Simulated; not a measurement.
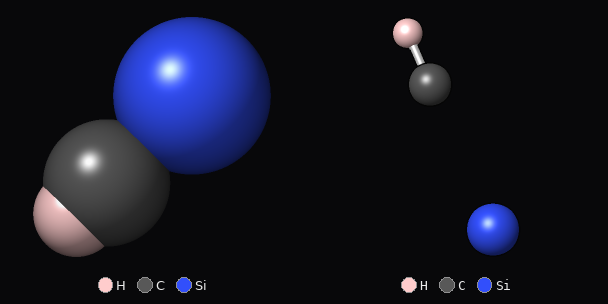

Figure made from data computed with an electronic-structure code.

The same structure drawn twice, from different directions.

Charge −1, singlet. Geometry: a fixed input geometry, not necessarily a minimum.

Describe the molecule.

Formula CHSi(-). Judged by distances it falls into 2 fragments: CH, Si. All atoms lie on one line.
